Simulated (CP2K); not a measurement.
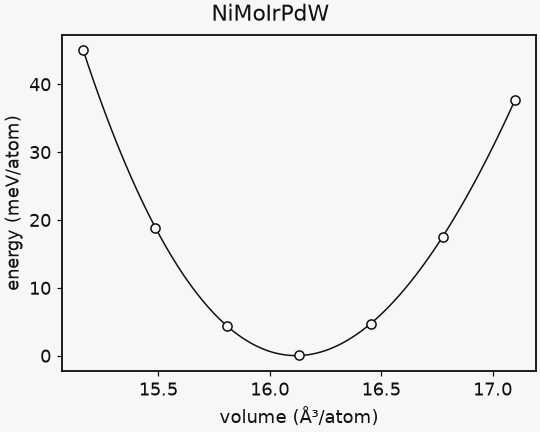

The picture above shows the energy against volume for NiMoIrPdW, space group P3m1 (No. 156) (cell built by us, not taken from a database).

The given structure:
```
CELL_PARAMETERS angstrom
4.14670 0.00000 0.00000
-2.07335 3.59115 0.00000
0.00000 0.00000 5.41629
ATOMIC_POSITIONS crystal
Ni 0.00000 0.00000 0.02221
Mo 0.66667 0.33333 0.45996
Pd 0.33333 0.66667 0.74601
Ir 0.33333 0.66667 0.25641
W 0.66667 0.33333 0.99985
```

Computed with CP2K 2026.2: DFT in Gaussian orbitals with a plane-wave density, collinear spins; energies at scaled volumes of the given cell, shape and fractions fixed, counted from the fit's minimum, third-order Birch-Murnaghan fit. Level: PBE, collinear spin.

k mesh 7×7×5; occupations Fermi–Dirac; smearing width 0.05 eV; potentials GTH PBE with UZH TZVP basis (short range sets on d metals); density cutoff 8163 eV; program settings ngrids 5, basis sets Ni TZVP-MOLOPT-SR-GTH-q18, basis sets Mo TZVP-MOLOPT-PBE-GTH-q14, basis sets Pd TZVP-MOLOPT-SR-GTH-q18, basis sets Ir TZVP-MOLOPT-SR-GTH-q17.

From this curve and the settings, what does the calculation give for the pressure at the same points?

The pressure falls from 15.86 GPa at volume 15.16 Å³/atom to −11.62 GPa at 17.10 Å³/atom, and changes sign near 16.12 Å³/atom.

| volume (Å³/atom) | pressure (GPa) |
| --- | --- |
| 15.16 | 15.86 |
| 15.49 | 9.88 |
| 15.81 | 4.53 |
| 16.13 | −0.24 |
| 16.45 | −4.46 |
| 16.78 | −8.25 |
| 17.10 | −11.62 |

Note: shape and atomic fractions are frozen while scaling, which makes layered, chain and framework solids too stiff.

Run time: the PBE equation of state behind this (5 atoms in its input) took 39 min on 4 threads of Arm Neoverse N1. The host was shared, so the time is rough.
